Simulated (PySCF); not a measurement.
## Geometry relaxation, with input and output: C₅H₂NO₅W (charge −1)

System: C₅H₂NO₅W, charge −1.
Method: PBE0-D3(BJ)/def2-SVP geometry optimisation, gas phase (PySCF 2.14.0).

It belongs to a series of runs on one base structure; here: one ligand: CO to NH2.

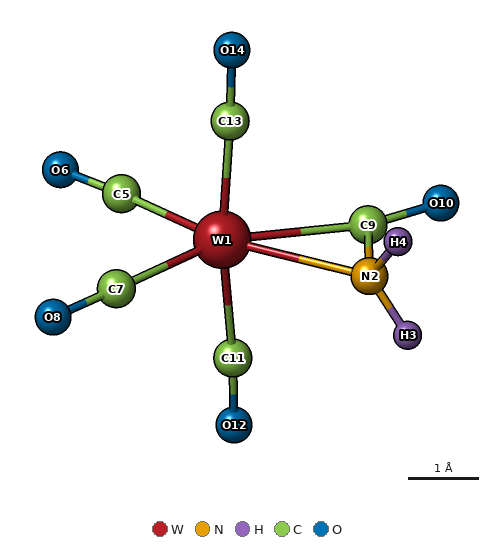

*The input geometry (ball-and-stick view, seen at a tilt; atoms are numbered from 1 in the order of the input). Sticks mark near contacts.*

Bond lengths as drawn: C–N 1.49 Å, C–O 1.14 to 1.20 Å, C–W 1.89 to 2.16 Å, H–N 0.99 to 1.02 Å and N–W 2.31 Å.

## Results in brief

- outcome: converged
- total energy: −688.721357 hartree
- point group: Cs
- hardware: 1 CPU thread, shared host
- wall time: 4 min
- peak memory: 0.9 GiB

## Input file
```
{"job": {"xc": "PBE0", "basis": "def2-SVP", "d3": "d3bj", "grid": 1, "maxiter": 30, "shake": 0.03, "kind": "geom"}, "charge": -1, "multiplicity": 1}
W      0.235840    -0.080020    -0.303330
N     -0.641040    -0.005330     1.827940
H     -0.825090     0.817580     2.406830
H     -0.678260    -0.813990     2.400590
C      0.323110    -0.031530    -2.299930
O      0.450200    -0.001360    -3.430820
C      2.179360    -0.032650    -0.462850
O      3.353530    -0.029620    -0.544290
C     -1.658370     0.045280     0.734570
O     -2.827880     0.066510     1.018810
C      0.079200     1.968640    -0.295080
O      0.037690     3.129830    -0.341860
C      0.001500    -1.952580    -0.339640
O     -0.049230    -3.124580    -0.327720
```

The first line tells a small driver script what to run in PySCF; the rest is the geometry in Å.

Run as:
```bash
OMP_NUM_THREADS=1 python <driver script> task.json out
```

## Output
```
step   0  E = -688.69528686  max force = 0.086905
step   1  E = -688.71566568  max force = 0.024300
step   2  E = -688.71963177  max force = 0.007656
step   3  E = -688.72045540  max force = 0.005365
step   4  E = -688.72096441  max force = 0.005045
step   5  E = -688.72121734  max force = 0.002060
step   6  E = -688.72129680  max force = 0.001424
step   7  E = -688.72134294  max force = 0.000933
step   8  E = -688.72135412  max force = 0.000629
step   9  E = -688.72135744  max force = 0.000221
optimisation converged
```

## Trajectory as extended XYZ (Å, eV, eV/Å), 10 frames, from step=0 to step=9
```
14
Properties=species:S:1:pos:R:3:forces:R:3 step=0 energy=-18740.35330
W     0.2358   -0.0800   -0.3033   -2.1427   4.4617  -0.7792
N    -0.6410   -0.0053    1.8279    0.4855   1.4540  -0.0137
H    -0.8251    0.8176    2.4068    0.3968  -0.1008   0.1365
H    -0.6783   -0.8140    2.4006   -0.2363  -1.1570   0.7600
C     0.3231   -0.0315   -2.2999   -0.1968  -0.3158   3.1820
O     0.4502   -0.0014   -3.4308    0.1052   0.1330  -2.8582
C     2.1794   -0.0326   -0.4628    2.2019  -0.6550   0.4005
O     3.3535   -0.0296   -0.5443   -0.7854   0.2092  -0.0215
C    -1.6584    0.0453    0.7346   -0.6857  -0.9429  -0.3334
O    -2.8279    0.0665    1.0188    0.0251   0.2422  -0.1463
C     0.0792    1.9686   -0.2951    0.8554   1.4349  -0.2510
O     0.0377    3.1298   -0.3419   -0.3571  -0.8505   0.0624
C     0.0015   -1.9526   -0.3396    0.8514  -4.4688  -0.0340
O    -0.0492   -3.1246   -0.3277   -0.5172   0.5558  -0.1041
14
Properties=species:S:1:pos:R:3:forces:R:3 step=1 energy=-18740.90784
W     0.2210   -0.0506   -0.3221   -0.9009   1.2495  -0.1322
N    -0.6158   -0.0026    1.8343    0.1315   0.3179   0.2746
H    -0.7763    0.8162    2.4232    0.3033  -0.0606   0.1101
H    -0.6477   -0.8358    2.4172   -0.1488  -0.1047   0.0623
C     0.2411    0.0151   -2.3037    0.2618  -0.3259   1.0169
O     0.2991    0.0652   -3.4592   -0.1758   0.0986  -0.8601
C     2.2311   -0.0321   -0.3488    0.4396  -0.2500  -0.0468
O     3.4013   -0.0128   -0.3614   -0.5252   0.0574   0.1134
C    -1.6682    0.0389    0.7339   -0.2002  -0.6545  -0.4504
O    -2.8368    0.0638    1.0193    0.1869   0.1580  -0.0202
C     0.1198    2.0301   -0.3851    0.4088  -0.4631  -0.0099
O     0.0500    3.1815   -0.4663   -0.1162  -0.1449  -0.0128
C     0.0316   -2.0781   -0.3657    0.4122  -0.8752   0.0530
O    -0.0696   -3.2425   -0.3726   -0.0769   0.9974  -0.0978
14
Properties=species:S:1:pos:R:3:forces:R:3 step=2 energy=-18741.01576
W     0.2010   -0.0167   -0.3353   -0.2360  -0.1096   0.3937
N    -0.5944    0.0139    1.8338    0.0737  -0.0904   0.2276
H    -0.7168    0.8407    2.4189    0.1373  -0.0391   0.0316
H    -0.6264   -0.8193    2.4275   -0.0574   0.1443  -0.0935
C     0.1848    0.0304   -2.3035    0.1837  -0.1079  -0.2195
O     0.1701    0.0851   -3.4697   -0.1068  -0.0053   0.0572
C     2.2096   -0.0636   -0.2687    0.0612   0.1772  -0.2431
O     3.3723   -0.0641   -0.2041   -0.0258  -0.0783   0.1508
C    -1.6624    0.0103    0.7196   -0.2168  -0.0768  -0.1912
O    -2.8278    0.0337    1.0094    0.0967   0.0026   0.0012
C     0.1418    2.0135   -0.4290    0.0360  -0.2016   0.0098
O     0.0609    3.1603   -0.5322    0.0209   0.3870  -0.0530
C     0.0859   -2.0572   -0.3920   -0.0201  -0.1282   0.0000
O    -0.0180   -3.2106   -0.4313    0.0533   0.1260  -0.0717
14
Properties=species:S:1:pos:R:3:forces:R:3 step=3 energy=-18741.03817
W     0.1860   -0.0180   -0.3302    0.0931  -0.0660   0.0615
N    -0.5918    0.0152    1.8422    0.0613  -0.1287   0.0863
H    -0.6889    0.8498    2.4192    0.0562  -0.0045   0.0072
H    -0.6257   -0.8092    2.4441   -0.0161   0.0708  -0.0388
C     0.1657    0.0058   -2.3076   -0.0317   0.0082  -0.2315
O     0.1148    0.0494   -3.4750    0.0100  -0.0442   0.2759
C     2.1974   -0.0238   -0.2517   -0.1320   0.0106  -0.0870
O     3.3553   -0.0135   -0.1427    0.1138  -0.0264   0.0771
C    -1.6709   -0.0165    0.7226   -0.1526   0.1386  -0.1049
O    -2.8339    0.0021    1.0168    0.0401  -0.0490   0.0198
C     0.1803    2.0184   -0.4404   -0.1861  -0.0408  -0.0048
O     0.1326    3.1686   -0.5575    0.1035   0.0732  -0.0277
C     0.0797   -2.0617   -0.4111   -0.0025   0.2496   0.0408
O    -0.0200   -3.2105   -0.4855    0.0431  -0.1914  -0.0738
14
Properties=species:S:1:pos:R:3:forces:R:3 step=4 energy=-18741.05202
W     0.1731   -0.0084   -0.3305    0.0787  -0.1022   0.0365
N    -0.5783    0.0184    1.8430    0.0101  -0.0414  -0.0208
H    -0.6435    0.8560    2.4188    0.0081   0.0179   0.0034
H    -0.6151   -0.8011    2.4460    0.0026  -0.0407   0.0302
C     0.1359    0.0055   -2.3087   -0.0832   0.0270  -0.1292
O     0.0556    0.0366   -3.4735    0.0523  -0.0385   0.1519
C     2.1828   -0.0434   -0.2192   -0.1069   0.0867  -0.0152
O     3.3344   -0.0634   -0.0545    0.0729  -0.0324   0.0184
C    -1.6780   -0.0127    0.7269   -0.0604   0.1913  -0.0491
O    -2.8364    0.0015    1.0339    0.0291  -0.0646   0.0275
C     0.1623    2.0326   -0.4578   -0.0591   0.1209  -0.0171
O     0.1378    3.1839   -0.5921    0.0493  -0.1829   0.0014
C     0.1071   -2.0507   -0.4369   -0.0333   0.2594   0.0083
O     0.0428   -3.1987   -0.5523    0.0398  -0.2005  -0.0461
14
Properties=species:S:1:pos:R:3:forces:R:3 step=5 energy=-18741.05891
W     0.1600   -0.0059   -0.3273   -0.0200  -0.0103   0.0346
N    -0.5706    0.0150    1.8472   -0.0107  -0.0077  -0.0260
H    -0.6117    0.8531    2.4246   -0.0083   0.0108  -0.0044
H    -0.6094   -0.8047    2.4493    0.0021  -0.0425   0.0251
C     0.1095    0.0012   -2.3048   -0.0485  -0.0040  -0.0021
O     0.0203    0.0160   -3.4673    0.0371  -0.0117  -0.0252
C     2.1671   -0.0308   -0.1974   -0.0084  -0.0381   0.0428
O     3.3139   -0.0608    0.0017   -0.0103   0.0242  -0.0326
C    -1.6872   -0.0041    0.7360    0.0204   0.1059  -0.0009
O    -2.8407    0.0017    1.0572    0.0012  -0.0326   0.0173
C     0.1665    2.0313   -0.4742    0.0123   0.0939   0.0064
O     0.1754    3.1797   -0.6290    0.0026  -0.0986  -0.0078
C     0.1114   -2.0443   -0.4604    0.0148   0.0253  -0.0191
O     0.0760   -3.1913   -0.6123    0.0158  -0.0145  -0.0080
14
Properties=species:S:1:pos:R:3:forces:R:3 step=6 energy=-18741.06107
W     0.1518   -0.0041   -0.3229   -0.0655   0.0272  -0.0354
N    -0.5711    0.0126    1.8532    0.0025  -0.0045  -0.0154
H    -0.6033    0.8493    2.4335   -0.0049   0.0013  -0.0048
H    -0.6120   -0.8099    2.4529   -0.0042  -0.0090  -0.0015
C     0.1008    0.0009   -2.3033   -0.0162  -0.0176   0.0732
O     0.0193    0.0078   -3.4660    0.0183   0.0000  -0.0424
C     2.1572   -0.0343   -0.1935    0.0158  -0.0376   0.0497
O     3.3038   -0.0663    0.0070   -0.0132   0.0255  -0.0364
C    -1.6931    0.0069    0.7447    0.0408   0.0273   0.0247
O    -2.8442    0.0085    1.0733   -0.0244  -0.0068   0.0035
C     0.1671    2.0327   -0.4786    0.0419   0.0081   0.0170
O     0.1895    3.1782   -0.6464   -0.0113  -0.0073  -0.0133
C     0.1163   -2.0402   -0.4709    0.0125  -0.0379  -0.0237
O     0.0985   -3.1859   -0.6398    0.0080   0.0312   0.0046
14
Properties=species:S:1:pos:R:3:forces:R:3 step=7 energy=-18741.06232
W     0.1421   -0.0039   -0.3177   -0.0439   0.0470   0.0015
N    -0.5740    0.0104    1.8592    0.0015  -0.0032   0.0020
H    -0.5995    0.8458    2.4416   -0.0002  -0.0040   0.0007
H    -0.6174   -0.8145    2.4563   -0.0088   0.0137  -0.0129
C     0.0947   -0.0027   -2.2960    0.0108  -0.0116   0.0280
O     0.0260   -0.0027   -3.4596   -0.0040   0.0049  -0.0480
C     2.1472   -0.0348   -0.1948    0.0187  -0.0308   0.0327
O     3.2957   -0.0599   -0.0054   -0.0103   0.0162  -0.0241
C    -1.7005    0.0163    0.7548    0.0253  -0.0300   0.0259
O    -2.8502    0.0151    1.0891   -0.0150   0.0134  -0.0032
C     0.1753    2.0325   -0.4795    0.0212  -0.0476   0.0114
O     0.2110    3.1752   -0.6601   -0.0041   0.0466  -0.0105
C     0.1163   -2.0384   -0.4806    0.0058  -0.0470  -0.0094
O     0.1140   -3.1821   -0.6640    0.0028   0.0324   0.0058
14
Properties=species:S:1:pos:R:3:forces:R:3 step=8 energy=-18741.06263
W     0.1382   -0.0036   -0.3150   -0.0131   0.0151  -0.0174
N    -0.5770    0.0097    1.8628    0.0032   0.0029  -0.0072
H    -0.6011    0.8444    2.4463    0.0009  -0.0019   0.0025
H    -0.6226   -0.8157    2.4586   -0.0070   0.0066  -0.0064
C     0.0940   -0.0032   -2.2946    0.0088  -0.0056   0.0129
O     0.0308   -0.0038   -3.4589   -0.0056   0.0040   0.0005
C     2.1439   -0.0377   -0.1976    0.0021  -0.0024   0.0107
O     3.2941   -0.0584   -0.0194   -0.0024   0.0010  -0.0083
C    -1.7038    0.0192    0.7601    0.0122  -0.0262   0.0131
O    -2.8534    0.0192    1.0952   -0.0038   0.0130  -0.0034
C     0.1809    2.0318   -0.4795    0.0010  -0.0290   0.0058
O     0.2215    3.1738   -0.6650    0.0041   0.0323  -0.0043
C     0.1159   -2.0383   -0.4816   -0.0038  -0.0198   0.0002
O     0.1192   -3.1812   -0.6681    0.0033   0.0098   0.0013
14
Properties=species:S:1:pos:R:3:forces:R:3 step=9 energy=-18741.06272
W     0.1370   -0.0042   -0.3144    0.0021   0.0000  -0.0015
N    -0.5779    0.0101    1.8634    0.0015   0.0039  -0.0047
H    -0.6018    0.8448    2.4470    0.0000  -0.0008   0.0020
H    -0.6253   -0.8151    2.4591   -0.0040   0.0002  -0.0007
C     0.0935   -0.0041   -2.2932    0.0018   0.0009  -0.0059
O     0.0306   -0.0041   -3.4576   -0.0035   0.0013   0.0038
C     2.1428   -0.0387   -0.1999   -0.0005   0.0043  -0.0006
O     3.2939   -0.0578   -0.0273    0.0030  -0.0035  -0.0001
C    -1.7044    0.0198    0.7614    0.0019  -0.0114   0.0049
O    -2.8541    0.0227    1.0963   -0.0018   0.0081  -0.0002
C     0.1843    2.0311   -0.4788   -0.0059  -0.0045  -0.0018
O     0.2278    3.1733   -0.6647    0.0055   0.0026   0.0019
C     0.1147   -2.0394   -0.4808   -0.0017  -0.0008   0.0031
O     0.1195   -3.1823   -0.6673    0.0017  -0.0005  -0.0003
```

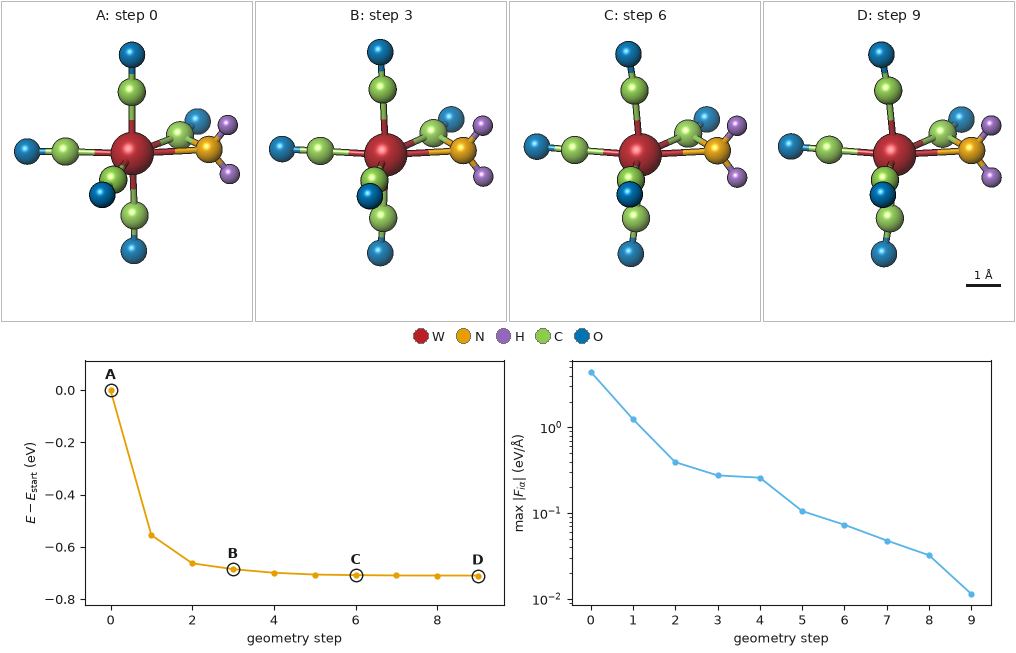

*Frames of the relaxation (ball-and-stick view, seen at a tilt) above the curves, on which the letters mark them (steps are counted from 0).*

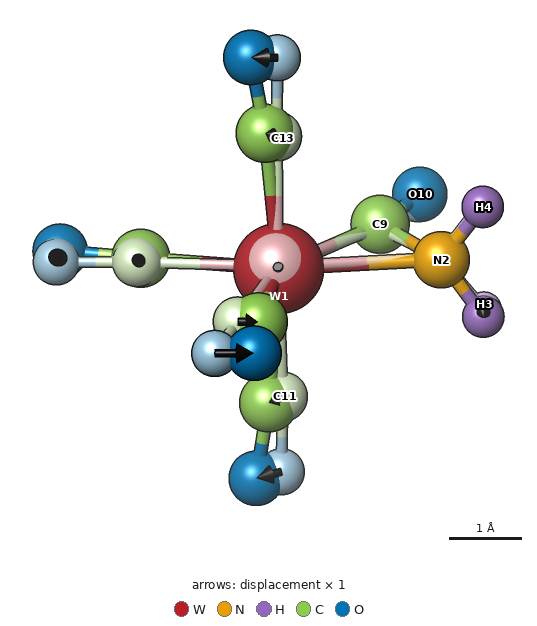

*Start (faint) and end (solid) with the displacements as black arrows, at true length (ball-and-stick view, seen at a tilt). The two geometries are laid on each other by the best rigid fit.*

The atom that moves furthest after the best rigid fit is O8 (0.55 Å). By element the largest moves are O 0.55 Å, C 0.29 Å, H 0.20 Å, W 0.12 Å, N 0.05 Å. Distances before and after: W1–C13 1.888 → 2.042 Å, N2–C9 1.494 → 1.576 Å, W1–C7 1.951 → 2.009 Å, W1–C9 2.164 → 2.133 Å. Among the angles that change: N2–W1–C7 117.0° → 104.9°, C5–W1–C7 82.8° → 94.5°, C9–W1–C11 82.7° → 92.8°. After 9 geometry steps the energy has fallen by 0.709 eV. The largest force component goes from 4.5 to 0.011 eV/Å. (Atoms are counted from 1 in the order of the input.)

Hardware: one thread of Arm Neoverse V2. The machine was shared with other jobs.
